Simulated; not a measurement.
## Electronic structure of C2H6GeO2 in real space

Input

```
crystal:
  periodic: [false, false, false]
  atoms:
    - { symbol: C, position_ang: [-1.0197, 0.1759, 1.2883] }
    - { symbol: Ge, position_ang: [0.708, -0.1672, 0.5943] }
    - { symbol: C, position_ang: [0.6131, -0.3142, -1.3283] }
    - { symbol: O, position_ang: [1.4733, -1.123, -1.908] }
    - { symbol: O, position_ang: [-0.2027, 0.4995, -2.062] }
    - { symbol: H, position_ang: [-1.43, 1.1925, 0.8436] }
    - { symbol: H, position_ang: [-1.7315, -0.5969, 0.9942] }
    - { symbol: H, position_ang: [-0.9917, 0.3215, 2.3753] }
    - { symbol: H, position_ang: [1.2216, -1.4804, 1.245] }
    - { symbol: H, position_ang: [1.6766, 0.986, 1.0122] }
    - { symbol: H, position_ang: [1.87285, -1.51064, -2.72666] }
basis:
  gaussian: { orbitals: def2-SVP }
hamiltonian:
  xc: pbe
relax:
  f_tol: 0.02
  max_steps: 50
output:
  orbitals: {}
```

Launched as:

```sh
dft run input.yaml --threads 2 --pin off --max-ram 3072MiB --backend cpu --events-out ev --progress --plain --runs-dir out
```

The fields are those of the run's last geometry, not of the input's.

These are results of RKS PBE/def2-SVP, not measurements.

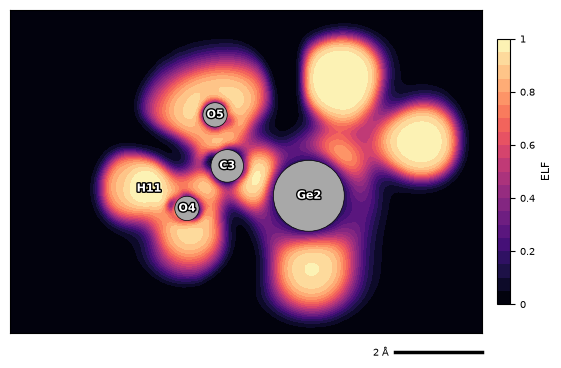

Figure 1. ELF on the plane of atoms Ge2, C3 and O5. Grey discs cover the atomic cores.

Read the bonding off the picture.

Answer. The section cuts through Ge, C, O and H sites. C–O (1.22 Å): the ELF peaks at about 0.85 between the atoms: a short, multiple covalent bond. O–H (0.99 Å): the ELF climbs to about 1 towards the hydrogen, as it does in any bond to H; an ordinary covalent bond to hydrogen. C–O (1.36 Å): the ELF peaks at about 0.90 between the atoms: a shared but strongly polarised pair. C–Ge (2.01 Å): the ELF peaks at about 0.95 in the valence shell of C, 0.7 Å from its nucleus, and is about 0.70 at the midpoint. The ELF also peaks beside O4 and O5, away from the bonds: lone-pair regions.

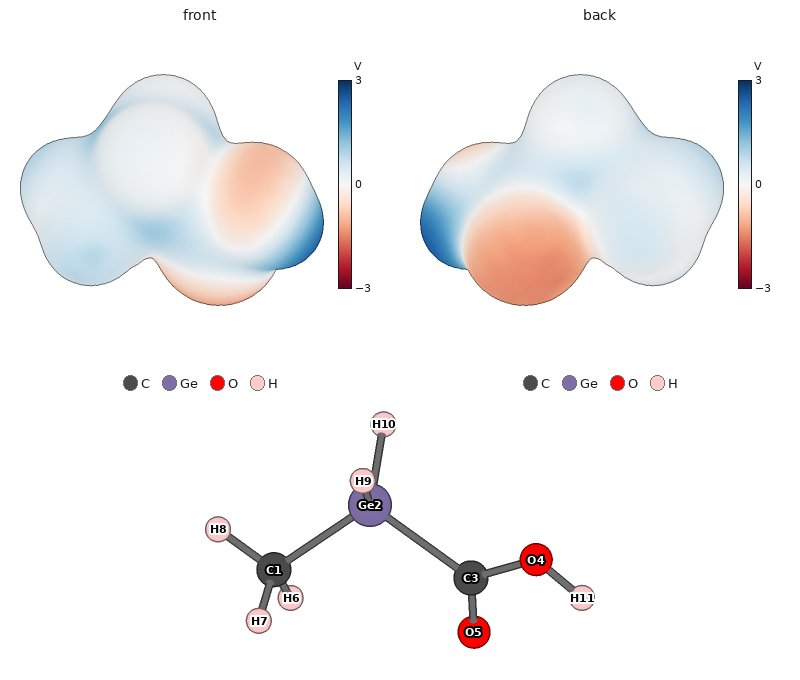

Figure 2. The electrostatic potential painted on the density surface at 0.002 e/bohr³, seen from the front and from behind; the colour scale runs from red (negative) to blue (positive). The bare structure is drawn below in the same view.

Describe the electrostatic potential map.

Answer. The most negative region (about −1.4 V) lies over O5, the most positive (about +2.4 V) over H11. O5 is a likely acceptor of a hydrogen bond.

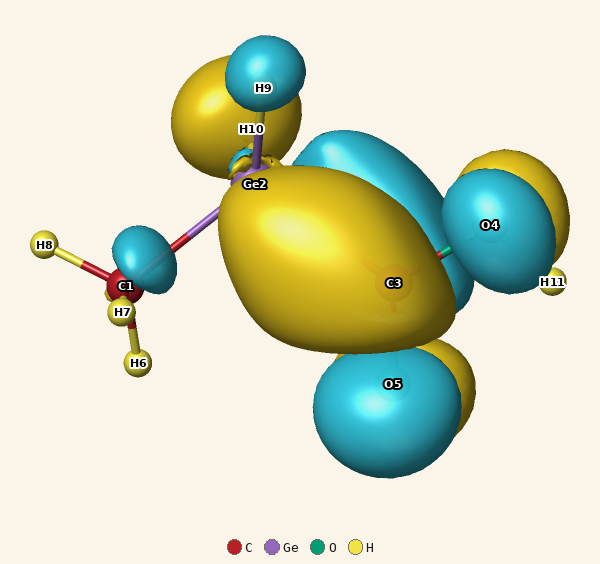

Figure 3. The LUMO at ±0.08 Å⁻³ᐟ² (yellow and cyan are the two phases), seen across its widest extent.

Describe this orbital and give its energy.

Answer. Its weight (Hirshfeld) is mainly on C3 (about 40 %), O5 (about 25 %), Ge2 (about 15 %) and O4 (about 10 %); π-antibonding (π*) across C3–O5. Its energy is −1.32 eV.

Run time: the PBE/def2-SVP relaxation behind this (11 atoms in its input) took 17 s of wall time on 2 threads of Intel Xeon at 2.6 GHz (Ice Lake), with a peak memory of 0.18 GiB. The host was shared, and the program was a development build.
